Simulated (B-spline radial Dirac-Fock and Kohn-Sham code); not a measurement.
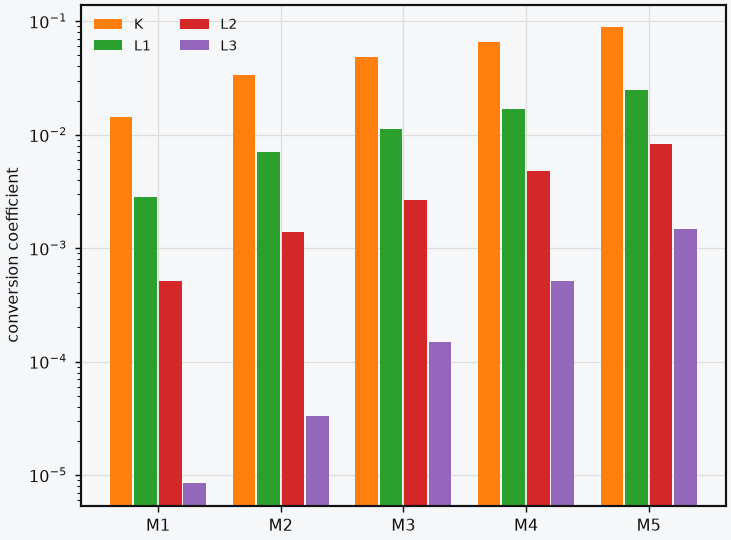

Internal conversion coefficients by shell for magnetic multipoles at a transition energy of 2000 keV (K and L shells). System: seaborgium (Z = 106). Method: a Dirac–Hartree–Slater potential of the neutral atom, no hole, surface-current nucleus (computed with a B-spline radial code).

**Which of the shells shown converts most for M3?**

K, with α = 0.0485 out of 0.0624 for those shown.

**What are the L1 : L2 : L3 ratios for M3?**

75.0 : 18.0 : 1.

**How does the sum of the shells shown change with multipole order?**

From 0.0177 for M1 to 0.122 for M5.
